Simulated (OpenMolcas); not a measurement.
**One shape, several levels: doublet CH4S+**

We compute a comparison of 4 runs (ROHF/STO-3G, UM06-2X/STO-3G, UPBE0/STO-3G, ROCCSD(T)/STO-3G) of doublet CH4S+. 

The results are computed with OpenMolcas 26.06.

## (1) The system as given

The species is CH4S+ (6 atoms), meant as a doublet with charge +1. SMILES of the parent species: `CS`. The coordinates come from a PBE0-D4/def2-TZVP relaxation. That shape belongs to the parent species and isn't relaxed for this state.

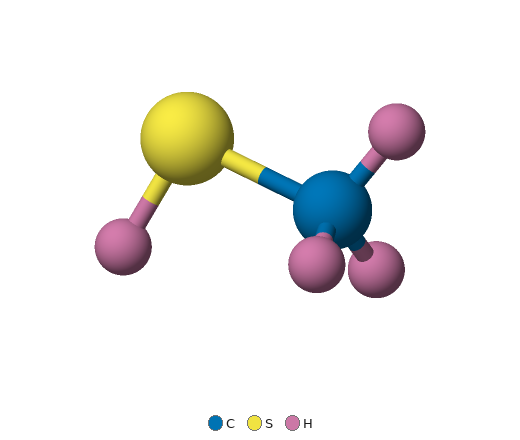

Viewed from a chosen angle; carbon blue, sulfur yellow, hydrogen pink.

## (2) A single-point energy at ROHF/STO-3G (run 1)

The input, mol.xyz:

```xyz
6

C     -0.144730    -0.282510    -0.375110
S      0.565000     0.041950     1.253720
H     -1.183620     0.040360    -0.430010
H     -0.109440    -1.363350    -0.511920
H      0.439040     0.186520    -1.166170
H      0.433740     1.377050     1.229490
```

The input, step1.input:

```
>>> EXPORT MOLCAS_PRINT=2
&GATEWAY
BasLib
$CurrDir
Coord
mol.xyz
Basis
STO-3G
Group
NoSym
&SEWARD
&SCF
UHF
Charge
1
Spin
2
Scramble
0.25
PrOrbitals
1 1
&RASSCF
FileOrb
$Project.UnaOrb
Spin
2
Nactel
1 0 0
Inactive
12
Ras2
1
OutOrbitals
Canonical
OrbListing
Nothing
```

The basis set STO-3G is read from a file made from the Basis Set Exchange's data (not shown).

Run with:

```sh
$ export MOLCAS_MEM=1860
$ pymolcas step1.input > step1.log
```

Log:

```text
--- Start Module: gateway ---
[...]
--- Stop Module: gateway /rc=_RC_ALL_IS_WELL_ ---
[...]
      Basis functions           18
[...]
--- Start Module: scf ---
[...]
       Convergence after  16 Iterations
[...]
::    Total SCF energy                               -432.6742063954
[...]
      Total spin, S                                     0.5042232328
[...]
--- Stop Module: scf /rc=_RC_ALL_IS_WELL_ ---
--- Start Module: rasscf ---
[...]
      Number of active orbitals                  1
[...]
      Spin quantum number                      0.5
[...]
      Active orbitals                            1
[...]
      Number of CSFs                             1
[...]
      Number of root(s) required                 1
[...]
      Convergence after  5 iterations
[...]
      printout of CI-coefficients larger than  0.05 for root  1
      energy=    -432.672470
      conf/sym  1     Coeff  Weight
             1  u   1.00000 1.00000
      Natural orbitals and occupation numbers for root  1
      sym 1:   1.000000
      ************************************************************************************************************************
      *                                                    Final results                                                     *
[...]
::    RASSCF root number  1 Total energy:   -432.67246991
[...]
      Total electronic charge=   25.000000
      Total            charge=    1.000000
[...]
      Dipole Moment (debye):
      Origin of the operator (angstrom)=    0.3313   -0.0376    0.7228
                   X= -2.6436E-01               Y=  1.3863E+00               Z= -3.0745E-01           Total=  1.4443E+00
      Center of Charge (angstrom)
[...]
--- Stop Module: rasscf /rc=_RC_ALL_IS_WELL_ ---
[...]
```

Run time: 2.7 s. Hardware: 1 thread of Arm Neoverse V1, shared host; peak memory 0.37 GiB.

## (3) A single-point energy at UM06-2X/STO-3G (run 2)

mol.xyz is that of step 2.

The input, run.input:

```
* CH4S Kohn-Sham DFT

&GATEWAY
  BASLIB=$CurrDir
  COORD=mol.xyz
  BASIS=STO-3G
  GROUP=NoSym

&SEWARD
  GRIDINPUT
  Grid=UltraFine
  End of Grid

&SCF
  UHF
  CHARGE=1
  SPIN=2
  KSDFT=M062X
  THRESHOLDS=1e-10 1e-07 1e-07 1e-05
  PRORBITALS=1 1
```

The basis set STO-3G is read from a file made from the Basis Set Exchange's data (not shown).

Run with:

```sh
$ export MOLCAS_MEM=1860
$ pymolcas run.input > run.log
```

Log:

```text
--- Start Module: gateway ---
[...]
--- Stop Module: gateway /rc=_RC_ALL_IS_WELL_ ---
--- Start Module: seward ---
[...]
      Basis functions           18
--- Stop Module: seward /rc=_RC_ALL_IS_WELL_ ---
--- Start Module: scf ---
[...]
       Convergence after  16 Iterations
[...]
::    Total KS-DFT energy                            -433.5419376594
[...]
      Total spin, S                                     0.5013187154
[...]
      Total electronic charge=   25.000000
      Total            charge=    1.000000
[...]
      Dipole Moment (debye):
      Origin of the operator (angstrom)=    0.3313   -0.0376    0.7228
                   X= -2.8514E-01               Y=  1.3666E+00               Z= -3.5717E-01           Total=  1.4410E+00
      Center of Charge (angstrom)
[...]
--- Stop Module: scf /rc=_RC_ALL_IS_WELL_ ---
[...]
```

It took 11 s on 1 thread of Arm Neoverse V1, shared host; peak memory 0.37 GiB.

Run 3 isn't shown in full; the table further down has it.

## (4) A single-point energy at ROCCSD(T)/STO-3G (run 4)

mol.xyz is that of step 3.

The input, run.input:

```
* CH4S CCSD(T)
>>> EXPORT MOLCAS_PRINT=2

&GATEWAY
 BasLib=$CurrDir
 Coord=mol.xyz
 Basis=STO-3G
 Group=NoSym

&SEWARD

&SCF
 UHF
 Charge=1
 Spin=2
 Thresholds=1e-10 1e-07 1e-07 1e-05
 PrOrbitals=1 1

&RASSCF
 FileOrb=$Project.UnaOrb
 Spin=2
 Nactel=1 0 0
 Inactive=12
 Ras2=1
 OutOrbitals=Canonical
 OrbListing=Nothing

&MOTRA
 JobIph
 Frozen=6

&CCSDT
 CCT
 Triples=3
 Iterations=80
 Accuracy=1e-08
 Extrapolation=5 4
```

The basis set STO-3G is read from a file made from the Basis Set Exchange's data (not shown).

Run with:

```sh
$ export MOLCAS_MEM=1860
$ pymolcas run.input > run.log
```

Log:

```text
--- Start Module: gateway ---
[...]
--- Stop Module: gateway /rc=_RC_ALL_IS_WELL_ ---
[...]
      Basis functions           18
[...]
       Convergence after  18 Iterations
[...]
::    Total SCF energy                               -432.6742063955
[...]
      Total spin, S                                     0.5042230871
[...]
      Number of active orbitals                  1
[...]
      Spin quantum number                      0.5
[...]
      Active orbitals                            1
[...]
      Number of CSFs                             1
[...]
      Number of root(s) required                 1
[...]
      Convergence after  5 iterations
[...]
      printout of CI-coefficients larger than  0.05 for root  1
      energy=    -432.672470
      conf/sym  1     Coeff  Weight
             1  u   1.00000 1.00000
      Natural orbitals and occupation numbers for root  1
      sym 1:   1.000000
      ************************************************************************************************************************
      *                                                    Final results                                                     *
[...]
::    RASSCF root number  1 Total energy:   -432.67246991
[...]
      Total electronic charge=   25.000000
      Total            charge=    1.000000
[...]
      Dipole Moment (debye):
      Origin of the operator (angstrom)=    0.3313   -0.0376    0.7228
                   X= -2.6436E-01               Y=  1.3863E+00               Z= -3.0745E-01           Total=  1.4443E+00
      Center of Charge (angstrom)
[...]
--- Start Module: motra ---
[...]
      *** WARNING: Default frozen orbitals is overwritten by user input.
      *** Default values:   6
[...]
--- Stop Module: motra /rc=_RC_ALL_IS_WELL_ ---
--- Start Module: ccsdt ---
[...]
      Convergence after                    15  Iterations
      Total energy (diff) :    -432.78131279      -0.00000000
[...]
 METHOD                       : CCSD+T(CCSD)+<T3(1)WT1>+<T3(1)UT2> = CCSD(T)
[...]
       CCSD     =      -432.7813127914299
[...]
--- Stop Module: ccsdt /rc=_RC_ALL_IS_WELL_ ---
[...]
```

Wall time 2.6 s (1 thread of Arm Neoverse V1, shared host); peak memory 0.37 GiB.

## (5) All runs side by side

```tsv
run	level	scramble	integration grid	SCF convergence threshold	energy (Eh)	wall time
1	ROHF/STO-3G	0.25	–	–	-432.672470	2.7 s
2	UM06-2X/STO-3G	–	UltraFine	1e-10	-433.541938	11 s
3	UPBE0/STO-3G	–	UltraFine	1e-10	-433.367417	8.4 s
4	ROCCSD(T)/STO-3G	–	–	1e-10	-432.781841	2.6 s
```

## (6) Summary of results

| quantity | value |
| --- | --- |
| run 4: total energy | -432.78184 Eh |
| run 4: (T) correction | -0.53 mEh |

**Reading.** Totals of different functionals can't be ranked against each other. In runs 1, 2, 3, 4 the basis is minimal, so dipoles, gaps and forces are rough. All runs together took 25 s, the longest 11 s.
